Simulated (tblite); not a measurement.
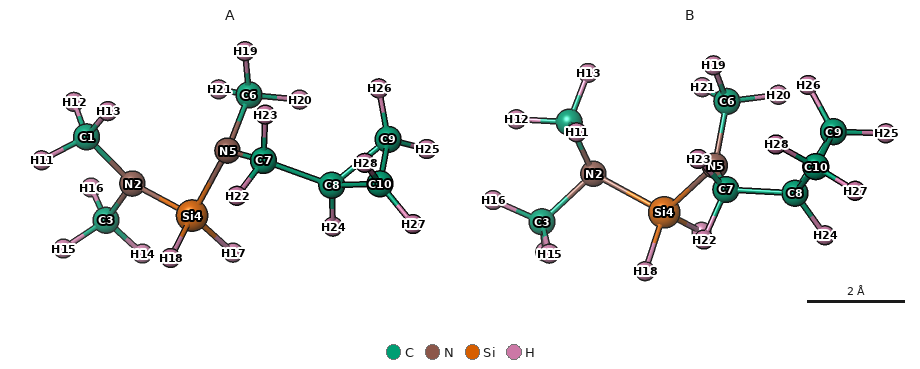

Two geometries of C7H18N2Si, drawn at one scale. One is the start of a relaxation, the other its converged end. The picture is a ball-and-stick view, seen from a free direction.

Computed with GFN2-xTB geometry optimisation, gas phase (tblite 0.8.0). 

### Which of the two is the end point?

Structure A is the relaxed one. The atom that moves furthest after the best rigid fit is H16 (2.01 Å). Largest moves by element: H 2.01 Å, N 0.86 Å, Si 0.85 Å, C 0.81 Å. Near-neighbour distances that change, for instance: C8–H24 1.138 → 1.084 Å, C6–H21 1.138 → 1.086 Å, N5–C6 1.395 → 1.444 Å, C3–H15 1.139 → 1.098 Å. Bond angles that change, for instance: C3–N2–Si4 108.4° → 120.8°, N2–Si4–N5 115.7° → 105.9°, C6–N5–C7 123.0° → 113.3°. Among other motions, torsion angles change about C7–C8 by about 35°. Over 274 geometry steps the energy falls by 148.6 kJ/mol. The run took 3.3 s on 1 thread of Arm Neoverse V1, on a shared host.
